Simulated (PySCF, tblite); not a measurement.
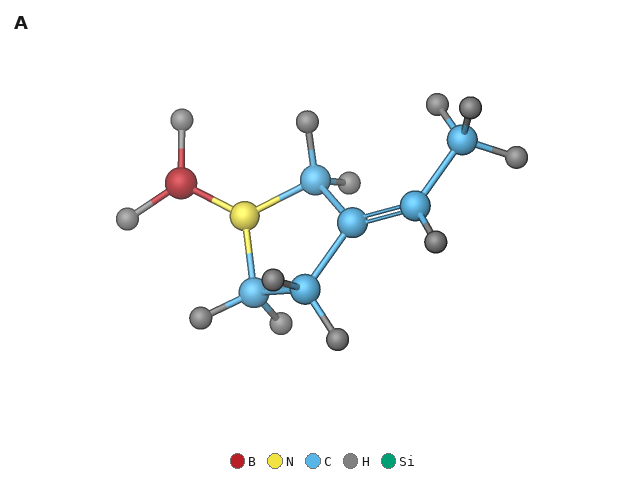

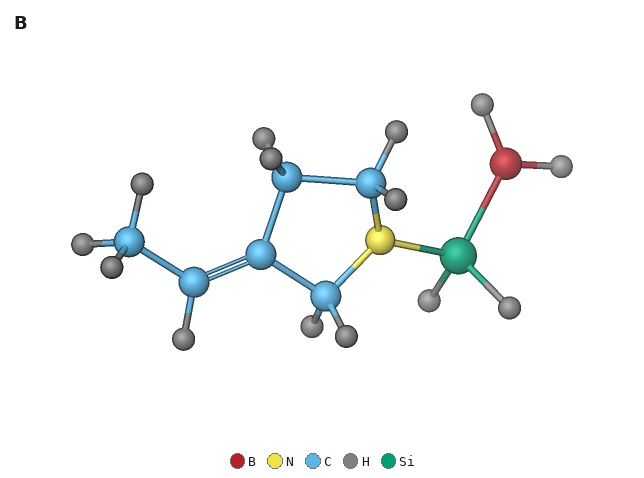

Two related species, optimised with GFN2-xTB; properties computed with PySCF 2.14.0. Both: charge 0, singlet.

### What are A and B?

A is C6H12BN (BN1CC/C(=C/C)C1), B is C6H14BNSi (B[SiH2]N1CC/C(=C\C)C1).

Compare them. With PBE0/pcSseg-1: dipole moment (D), HOMO–LUMO gap (eV), HOMO energy (Kohn–Sham orbital) (eV), shielding of N (ppm), Hirshfeld charge of N (e), IAO charge of N (e). With GFN2-xTB: mean N–C length (Å).

```tsv
quantity	A	B
dipole moment (D)	2.27	0.97
HOMO–LUMO gap (eV)	6.85	3.61
HOMO energy (Kohn–Sham orbital) (eV)	−6.85	−6.10
shielding of N (ppm)	101.8	232.2
Hirshfeld charge of N (e)	−0.09	−0.18
IAO charge of N (e)	−0.20	−0.51
mean N–C length (Å)	1.451	1.443
```

Each is one conformer, and GFN2-xTB frequency runs at these geometries show minima.

The geometry is semi-empirical. Around B, Si such bond lengths and angles can be off by a tenth of an ångström or more and by several degrees, and values that hang on the shape move with them.

Wall time of the runs with 20 to 23 atoms in the input: PBE0/pcSseg-1 NMR shielding in PySCF (2 runs), 33 to 65 s each. They ran on one thread of Arm Neoverse V1. Each time covers all that its run computed. The hosts were shared with other jobs, which can slow a run.
